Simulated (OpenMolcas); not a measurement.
Multiconfigurational calculation, with input and output: V²⁺ complex

- system: V²⁺ with 6 ligands (F; octahedron, 2.115 Å), embedded in LiF by model potentials and point charges, whose field is part of the energies.
- method: state-averaged SS-CASPT2, IPEA shift 0.25, imaginary shift 0.1 hartree, closed shells 3s 3p of the metal and the valence shells of the ligands correlated, active space 3 electrons in the shell 3d, basis ANO-RCC-VDZP on the metal and ANO-RCC-VDZP on the ligands, DKH2 scalar Hamiltonian, spin-orbit coupling by RASSI with atomic mean-field integrals (OpenMolcas)

Input file:
```
&GATEWAY
Basis set
V.ANO-RCC-VDZP.
V1 0.0 0.0 0.0 Angstrom
End of basis
Basis set
F.ANO-RCC-VDZP.
L1 2.115000 0.000000 0.000000 Angstrom
L2 0.000000 2.115000 0.000000 Angstrom
L3 0.000000 0.000000 2.115000 Angstrom
End of basis
Basis set
Li.EMB-AIMP.Seijo.0s.0s.ECP.LiF.
PseudoCharge
* 67 symmetry-unique lattice sites within 7.6 angstrom
End of basis
Basis set
F.EMB-AIMP.Seijo.0s.0s.ECP.LiF.
PseudoCharge
* 55 symmetry-unique lattice sites within 7.6 angstrom
End of basis
Symmetry
XYZ
AngMom=0.0 0.0 0.0
AMFI
RICD
XField
973 Angstrom 0
* Evjen-weighted lattice charges
&SEWARD
&RASSCF
FileOrb=start.orb
Symmetry=1
Spin=4
nActEl=3 0 0
Inactive=18 21
Ras2=5 0
CIRoot=10 10 1
SDav=10
CIMx=300
Iter=150 100
PrWF=0.3
OrbListing=Nothing
MaxOrb=0
LevShft=1.0
>>> COPY $Project.JobIph JOB001
&RASSCF
FileOrb=start.orb
Symmetry=1
Spin=2
nActEl=3 0 0
Inactive=18 21
Ras2=5 0
CIRoot=40 40 1
SDav=40
CIMx=300
Iter=150 100
PrWF=0.3
OrbListing=Nothing
MaxOrb=0
LevShft=1.0
>>> COPY $Project.JobIph JOB002
&RASSI
NrOfJobIphs=2 10 40
1 2 3 4 5 6 7 8 9 10
1 2 3 4 5 6 7 8 9 10 11 12 13 14 15 16 17 18 19 20 21 22 23 24 25 26 27
28 29 30 31 32 33 34 35 36 37 38 39 40
IphNames
JOB001
JOB002
EJob
SpinOrbit
DIPRint=1.0
SOCoupling=1000.0
Subsets=2
Property=9
'ANGMOM' 1 'ANGMOM' 2 'ANGMOM' 3 'MLTPL  1' 1 'MLTPL  1' 2 'MLTPL  1' 3
'AMFI' 1 'AMFI' 2 'AMFI' 3
SOProperty=3
'ANGMOM' 1 'ANGMOM' 2 'ANGMOM' 3
>>> COPY JOB001 $Project.JobIph
&CASPT2
Multistate=10 1 2 3 4 5 6 7 8 9 10
NoMult
Frozen=5 6
IPEA=0.25
Imaginary=0.1
MaxIter=60
WThr=0.0 0.3 0.05
PrWF=0.5
NoMix
>>> COPY JOB002 $Project.JobIph
&CASPT2
Multistate=40 1 2 3 4 5 6 7 8 9 10 11 12 13 14 15 16 17 18 19 20 21 22
23 24 25 26 27 28 29 30 31 32 33 34 35 36 37 38 39 40
NoMult
Frozen=5 6
IPEA=0.25
Imaginary=0.1
MaxIter=60
WThr=0.0 0.3 0.05
PrWF=0.5
NoMix
```

The file start.orb holds starting orbitals from an earlier step. A driver script formed the levels outside the program, from RASSI's spin-orbit matrix and the CASPT2 energies (for multi-state variants, the effective Hamiltonian), averaged over the components of each term or state. The log and the time are those of the CASPT2 step.

Hardware: 1 thread of Arm Neoverse V1, 24 GiB of memory available, shared host.

Launched with:
```bash
OMP_NUM_THREADS=1 MOLCAS_MEM=2457 MOLCAS_PROJECT=a pymolcas a.inp > a.log  # once for each step of the input, in one work folder
```

Output (extracts):
```
--- CASPT2 ---
Orbital specifications:
      -----------------------

      Symmetry species                           1   2
                                                ag  au
      Frozen orbitals                            5   6
      Inactive orbitals                         13  15
      Active orbitals                            5   0
      Secondary orbitals                        34  40
      Deleted orbitals                           0   0
      Number of basis functions                 57  61
Type of calculation                        SS-CASPT2
      Fock operator                              state-specific
      IPEA shift                                 0.25
      Real shift                                 0.00
      Imaginary shift                            0.10
      The input orbitals will be transformed to quasi-canonical
Reference energy:       -1548.3703511861
      E2 (Non-variational):      -1.4576460721
      Shift correction:          -0.0008219565
      E2 (Variational):          -1.4584680286
      Total energy:           -1549.8288192147
      Residual norm:              0.0000003239
      Reference weight:           0.75729
      Contributions to the CASPT2 correlation energy
      Active & Virtual Only:         -0.0189362466
      One Inactive Excited:          -0.1309904609
      Two Inactive Excited:          -1.3077193645
Reference energy:       -1548.3138832081
      E2 (Non-variational):      -1.4502286594
      Shift correction:          -0.0008063259
      E2 (Variational):          -1.4510349853
      Total energy:           -1549.7649181935
      Residual norm:              0.0000008222
      Reference weight:           0.75905
      Contributions to the CASPT2 correlation energy
      Active & Virtual Only:         -0.0173087657
      One Inactive Excited:          -0.1323105877
      Two Inactive Excited:          -1.3006093060
::    CASPT2 Root  1     Total energy:  -1549.82881921
::    CASPT2 Root  2     Total energy:  -1549.76491819
::    CASPT2 Root  3     Total energy:  -1549.76486282
::    CASPT2 Root  4     Total energy:  -1549.76487304
::    CASPT2 Root  5     Total energy:  -1549.73540072
::    CASPT2 Root  6     Total energy:  -1549.73540065
::    CASPT2 Root  7     Total energy:  -1549.73540759
::    CASPT2 Root  8     Total energy:  -1549.68523201
::    CASPT2 Root  9     Total energy:  -1549.68523130
::    CASPT2 Root 10     Total energy:  -1549.68526369
--- CASPT2 ---
Orbital specifications:
      -----------------------

      Symmetry species                           1   2
                                                ag  au
      Frozen orbitals                            5   6
      Inactive orbitals                         13  15
      Active orbitals                            5   0
      Secondary orbitals                        34  40
      Deleted orbitals                           0   0
      Number of basis functions                 57  61
Type of calculation                        SS-CASPT2
      Fock operator                              state-specific
      IPEA shift                                 0.25
      Real shift                                 0.00
      Imaginary shift                            0.10
      The input orbitals will be transformed to quasi-canonical
Reference energy:       -1548.2946802056
      E2 (Non-variational):      -1.4711636607
      Shift correction:          -0.0008503762
      E2 (Variational):          -1.4720140369
      Total energy:           -1549.7666942425
      Residual norm:              0.0000001574
      Reference weight:           0.75422
      Contributions to the CASPT2 correlation energy
      Active & Virtual Only:         -0.0240320865
      One Inactive Excited:          -0.1356301528
      Two Inactive Excited:          -1.3115014214
Reference energy:       -1548.2946802056
      E2 (Non-variational):      -1.4709297146
      Shift correction:          -0.0008502093
      E2 (Variational):          -1.4717799239
      Total energy:           -1549.7664601295
      Residual norm:              0.0000001542
      Reference weight:           0.75427
      Contributions to the CASPT2 correlation energy
      Active & Virtual Only:         -0.0240328284
      One Inactive Excited:          -0.1353958167
      Two Inactive Excited:          -1.3115010695
::    CASPT2 Root  1     Total energy:  -1549.76669424
::    CASPT2 Root  2     Total energy:  -1549.76646013
::    CASPT2 Root  3     Total energy:  -1549.76252824
::    CASPT2 Root  4     Total energy:  -1549.76249336
::    CASPT2 Root  5     Total energy:  -1549.76249709
::    CASPT2 Root  6     Total energy:  -1549.73875416
::    CASPT2 Root  7     Total energy:  -1549.73877841
::    CASPT2 Root  8     Total energy:  -1549.73872771
::    CASPT2 Root  9     Total energy:  -1549.71781254
::    CASPT2 Root 10     Total energy:  -1549.70056261
::    CASPT2 Root 11     Total energy:  -1549.70055647
::    CASPT2 Root 12     Total energy:  -1549.69944540
::    CASPT2 Root 13     Total energy:  -1549.69833295
::    CASPT2 Root 14     Total energy:  -1549.69834914
::    CASPT2 Root 15     Total energy:  -1549.69851725
::    CASPT2 Root 16     Total energy:  -1549.69610161
::    CASPT2 Root 17     Total energy:  -1549.69581704
::    CASPT2 Root 18     Total energy:  -1549.67554168
::    CASPT2 Root 19     Total energy:  -1549.67556418
::    CASPT2 Root 20     Total energy:  -1549.67556615
::    CASPT2 Root 21     Total energy:  -1549.64734854
::    CASPT2 Root 22     Total energy:  -1549.64729799
::    CASPT2 Root 23     Total energy:  -1549.64724004
::    CASPT2 Root 24     Total energy:  -1549.63104969
::    CASPT2 Root 25     Total energy:  -1549.63107609
::    CASPT2 Root 26     Total energy:  -1549.63103301
::    CASPT2 Root 27     Total energy:  -1549.64517777
::    CASPT2 Root 28     Total energy:  -1549.62839045
::    CASPT2 Root 29     Total energy:  -1549.62878801
::    CASPT2 Root 30     Total energy:  -1549.62877511
```

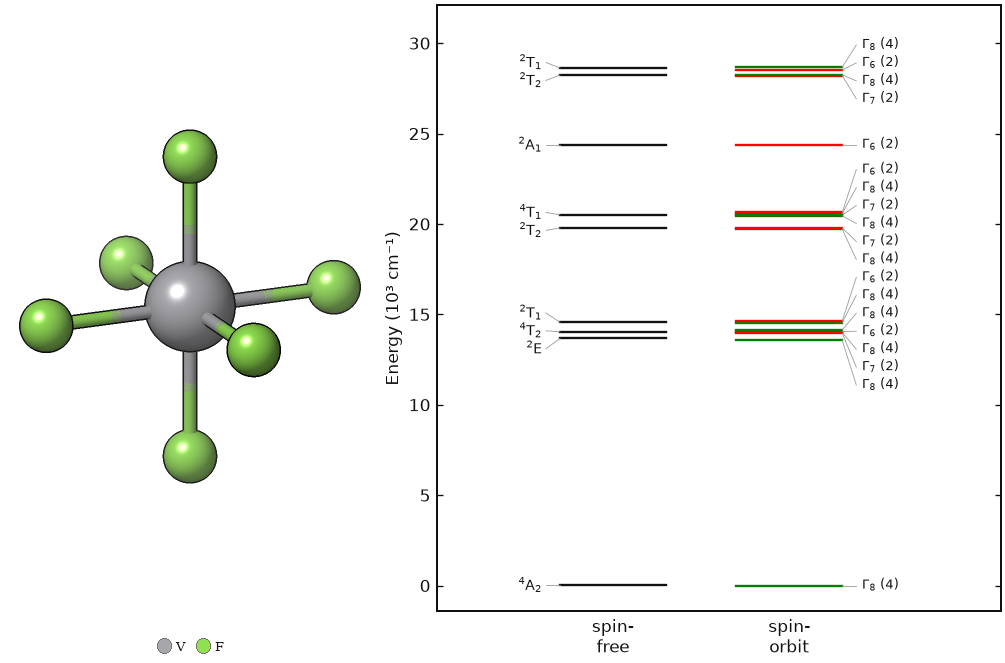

Figure 1. V²⁺ (3d³) as a dopant in LiF, a cluster with its 6 nearest F⁻ at 2.115 Å (octahedron) embedded in model potentials and point charges; the geometry was set, not optimised, and its levels. Labels give the representation in O, Td, D4 or D3 as the site allows (double group for half-integer spin) where it could be assigned and, in brackets, the degeneracy; spin-free states, where drawn, share the zero of the spin-orbit levels. The ground level is Γ₈, 4-fold degenerate, 100 % from states of spin multiplicity 4. The next level lies at 13,600 cm⁻¹ (Γ₈). The lowest spin-free state is ⁴A₂, from the free-ion F term; of the same spin there follow at 14,000 cm⁻¹ (⁴T₂) and 20,500 cm⁻¹ (⁴T₁) above it.

Key numbers:

| quantity | value |
| --- | --- |
| outcome | converged; degenerate states are split by up to 395 cm⁻¹ |
| energy of the lowest spin-free term | −1549.82882 hartree |
| energy of the lowest spin-orbit level | −1549.82885 hartree |
| CASPT2 correlation energy | −1.4585 hartree |
| largest spread among components of a term | 395.2 cm⁻¹ |
| lowest reference weight | 0.752 |
| wall time | 92 s |
| peak memory | 0.18 GiB |

Remarks:

The components of ²T1, which symmetry makes degenerate, are split by 395 cm⁻¹ in CASPT2, and those of 4 more by over 50 cm⁻¹. This is an artefact; the levels of such states rest on averages and are uncertain by about as much. Caveats: the geometry is set by hand, with no relaxation.
